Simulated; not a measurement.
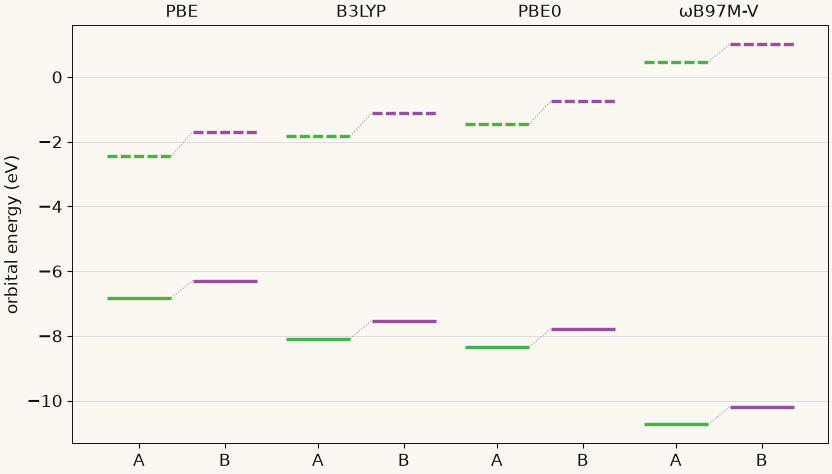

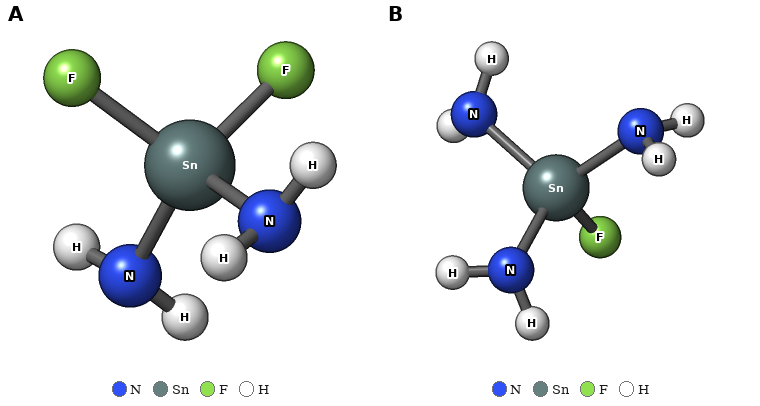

One change: A, SnN₂H₄F₂ (SMILES [NH2][Sn]([NH2])([F])[F]), becomes B, SnN₃H₆F (SMILES [NH2][Sn]([NH2])([NH2])[F]). F on Sn is replaced by NH₂. HOMO (solid) and LUMO (dashed) computed in def2-TZVPP at PBE0-D4/def2-TZVP geometries, both minima by their frequencies, gas phase. Empty levels above zero depend strongly on the basis.

### What does the change do to HOMO and LUMO?

PBE: the HOMO rises by 0.53 eV, the LUMO rises by 0.74 eV, and the separation goes from 4.38 to 4.60 eV. B3LYP: the HOMO rises by 0.56 eV, the LUMO rises by 0.72 eV, and the separation goes from 6.25 to 6.41 eV. PBE0: the HOMO rises by 0.55 eV, the LUMO rises by 0.71 eV, and the separation goes from 6.88 to 7.04 eV. ωB97M-V: the HOMO rises by 0.55 eV, the LUMO rises by 0.55 eV, and the separation goes from 11.19 to 11.20 eV.

### Do the functionals agree on the effect?

They agree on the direction for both levels; the HOMO shift lies between 0.53 and 0.56 eV and the LUMO shift between 0.55 and 0.74 eV, while the separations themselves differ by up to 6.8 eV between functionals.

Known limits of this run: core potentials past krypton; spin-orbit coupling is left out, and with Sn it can shift these values.
